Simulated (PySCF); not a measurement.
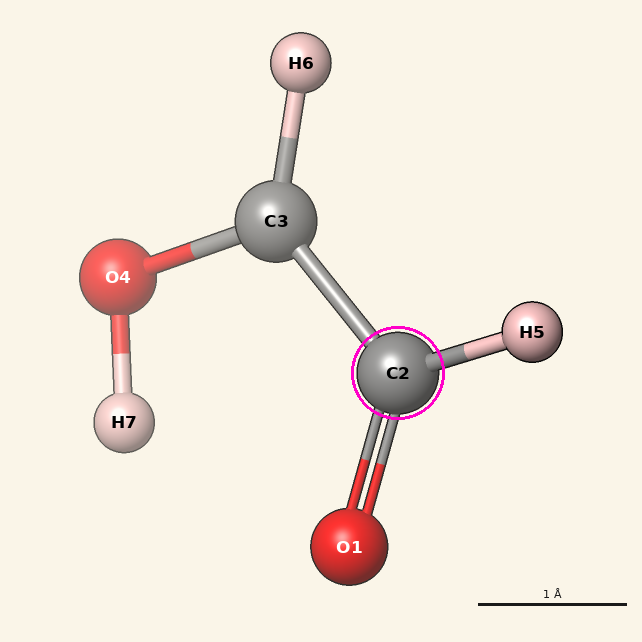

Orthographic view. Depth is shown by fading: the farther an atom, the more it takes the colour of the background. Charge 0, doublet. Computed geometry: PBE0-D3(BJ)/def2-SVP optimisation. No frequency run is at hand to confirm it as a minimum.

Question: Which atoms are bonded to the circled atom?

Answer: The circled atom is C2; it is bonded to O1, C3, H5.

Question: What is the shortest path along bonds from the circled atom to H7?

Answer: C2–C3–O4–H7, 3 bonds; through space the two are 2.21 Å apart.

Question: Which atom is nearest the viewer?

Answer: H5, 1.0 Å in front of the mean position.

The PBE0-D3(BJ)/def2-SVP geometry optimisation behind this (7 atoms in its input) took 11 s (wall time) on one thread of Arm Neoverse V2, with a peak memory of 0.31 GiB. The host was shared with other jobs.
